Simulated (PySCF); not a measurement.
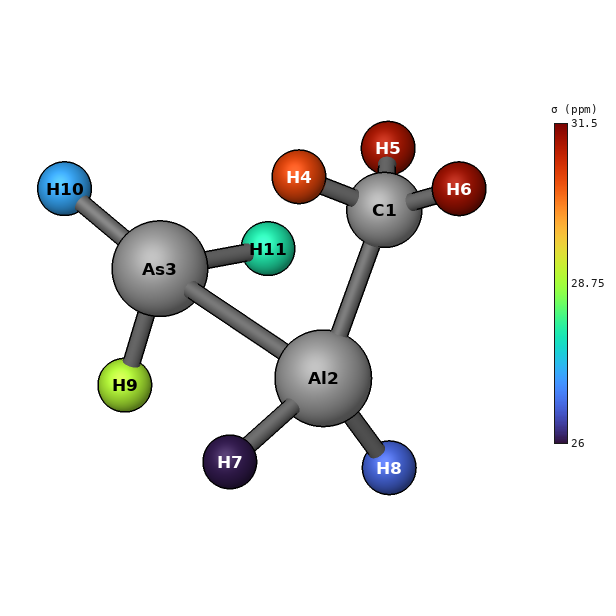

Atoms are coloured by their isotropic NMR shieldings (H only, the others grey). Geometry: a frame of a GFN2-xTB molecular-dynamics simulation, not a minimum. Method: GIAO PBE0/pcSseg-1 NMR shielding, non-relativistic, gas phase (PySCF 2.14.0).

Which H atom is the most shielded (lowest chemical shift)?

Answer. H6 (31.23 ppm).

Which H atom is the least shielded (highest chemical shift)?

Answer. H7 (26.08 ppm).

How wide is the range of H shifts?

Answer. 5.15 ppm.

List the isotropic NMR shieldings of the H atoms.

| atom | σ (ppm) |
| --- | --- |
| H4 | 30.58 |
| H5 | 31.15 |
| H6 | 31.23 |
| H7 | 26.08 |
| H8 | 26.65 |
| H9 | 28.90 |
| H10 | 27.22 |
| H11 | 27.91 |

Time and hardware: the PBE0/pcSseg-1 NMR shielding run behind this (11 atoms in its input) took 7.3 s of wall time on one thread of Arm Neoverse V1, with a peak memory of 0.64 GiB. The host was shared with other jobs.
